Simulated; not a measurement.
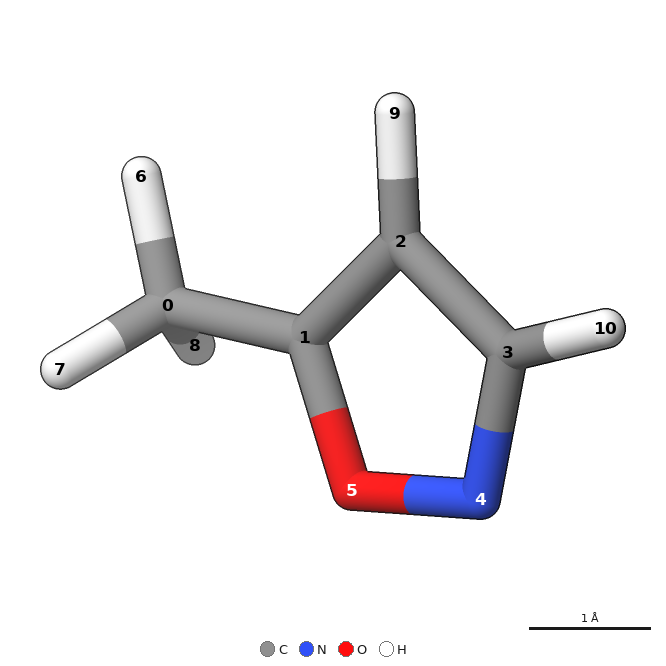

The structure as it stands in the input. Atoms are numbered from 0, in the order of the input.

The calculation was set up as follows.

```yaml
crystal:
  periodic: [false, false, false]
  atoms:
    - {symbol: C, position_ang: [-0.383273, -0.321578, 1.643296]}
    - {symbol: C, position_ang: [-0.156880, 0.041812, 0.229044]}
    - {symbol: C, position_ang: [0.745412, -0.347979, -0.705972]}
    - {symbol: C, position_ang: [0.380711, 0.403424, -1.847068]}
    - {symbol: N, position_ang: [-0.644138, 1.172401, -1.618806]}
    - {symbol: O, position_ang: [-0.986532, 0.945427, -0.305917]}
    - {symbol: H, position_ang: [0.350258, -1.060797, 1.962017]}
    - {symbol: H, position_ang: [-1.383588, -0.738809, 1.781176]}
    - {symbol: H, position_ang: [-0.298261, 0.556593, 2.287741]}
    - {symbol: H, position_ang: [1.545196, -1.060463, -0.596200]}
    - {symbol: H, position_ang: [0.831094, 0.409969, -2.829312]}
basis:
  gaussian: {orbitals: "6-31G*"}
hamiltonian: {xc: {name: BLYP}}
md: {timestep: 0.5 fs, n_steps: 50, ensemble: nvt_langevin, temperature: 1000, initial_velocities: maxwell_boltzmann, friction: 0.01, seed: 486}
```

It was started with:

```sh
dft run in.yaml --threads 4 --pin off --events-out ev --progress --plain --max-ram 10444MiB
```

What the program printed (its end):

```
mean field -7761.85494973 eV, -285.2429082283 hartree, gradient 2.0e-5 eV, S^2 0.000000; 1 other end points of the search recorded, 0 dependent functions left out
the calculation of the forces begins
reference -7761.85521205 eV, -285.2429178683 hartree; 22, 22 occupied and 78, 78 virtual orbitals, 1187 factors
md step    50: t =    25.00 fs  T =   372.6 K  F+E_penalty+E_count = -7761.85494973 eV  E_kin = 0.529744 eV  (55 SCF iters)
Total energy: -7761.85521205 eV, -285.2429178683 hartree
Atom 0 at    -0.357567    -0.650320     1.687894 Å, force    -1.409635     3.011327    -1.777300 eV/Å
Atom 1 at    -0.145584     0.041494     0.252900 Å, force    -1.643240     0.170056     2.359537 eV/Å
Atom 2 at     0.771589    -0.256165    -0.686865 Å, force    -0.165550     0.893898    -0.937105 eV/Å
Atom 3 at     0.406961     0.505520    -1.820687 Å, force    -1.222473     0.560786    -1.228101 eV/Å
Atom 4 at    -0.740535     1.194255    -1.699990 Å, force     0.984815    -0.066080     1.135360 eV/Å
Atom 5 at    -1.107340     0.988347    -0.246008 Å, force     1.747008    -1.895320    -0.441330 eV/Å
Atom 6 at     0.319220    -1.446123     1.835679 Å, force     1.525472    -0.688241     0.393625 eV/Å
Atom 7 at    -1.312901    -1.138982     1.582652 Å, force    -0.971989    -0.280433     0.186516 eV/Å
Atom 8 at    -0.463899     0.110867     2.524154 Å, force     0.476898    -0.824945    -0.691718 eV/Å
Atom 9 at     1.610736    -0.887429    -0.717078 Å, force     1.065589    -1.002454     0.557412 eV/Å
Atom 10 at     0.925246     0.493870    -2.802671 Å, force    -0.386896     0.121405     0.443104 eV/Å
Dipole moment:     0.432357    -0.500015     0.275418 e Å
```

Self-consistency was reached.

The run behind this (11 atoms in its input) took 46 s of wall time on 4 threads of Intel Xeon Platinum 8488C. The host was shared with other jobs. The program was a development build.
